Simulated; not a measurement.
**Strength of the O–C bond: C3H6O → C2H3O + CH3**

Species: C3H6O (methoxyethene) `C=COC`, singlet; C2H3O (vinyloxy radical) `C=C[O]`, doublet; CH3 (methyl radical) `[CH3]`, doublet. 

Shapes, held fixed at every level: PBE0-D4/def2-TZVP. Flexible molecules stand in one conformer, not always the lowest. Programs: an electronic-structure code. The zero-point and thermal change to 298 K, harmonic and unscaled (PBE0-D4/def2-TZVP), is -27.1 kJ/mol.

```csv
level,kind,ΔH(298 K) (kJ/mol),core time (sum over the molecules)
HF/def2-SVP,Hartree–Fock,+126.2,–
HF/def2-TZVPP,Hartree–Fock,+120.0,–
PBE-D4/def2-TZVPP,GGA,+263.8,13 s
r2SCAN-D4/def2-TZVPP,meta-GGA,+233.6,26 s
B3LYP-D4/def2-TZVPP,global hybrid,+247.5,21 s
BHLYP-D4/def2-TZVPP,global hybrid,+236.7,14 s
wB97M-V/def2-TZVPP,range-separated hybrid,+269.2,46 s
B2PLYP/def2-TZVPP,double hybrid,+252.9,22 s
```

B2PLYP/def2-TZVPP gives ΔH(298 K) = +252.9 kJ/mol; the levels span +120.0 to +269.2. The median of the levels is +242.1. Hartree–Fock misses the correlation of the pair that is broken and comes out low. No measured value is set beside it here. Spin contamination: C2H3O (⟨S²⟩ up to 0.92). Open shells run unrestricted unless RO is named. Core time is wall time times threads, on shared x86 and Arm servers, and rough.

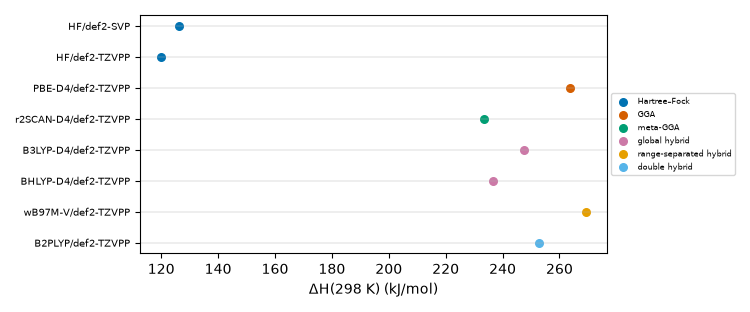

The values of the table, level by level.

Time and hardware: 27 timed runs behind this (inputs of 4 to 10 atoms) took 0.35 s to 2.3 min of wall time each (median 3.4 s), on 2 threads (processor not recorded). Of these: BHLYP-D4/def2-TZVPP single point (3 runs), 0.35 to 4.1 s each; PBE0-D4/def2-TZVP vibrational analysis (3 runs), 3.1 s to 2.3 min each. This isn't a like-for-like benchmark. The program was a development build.
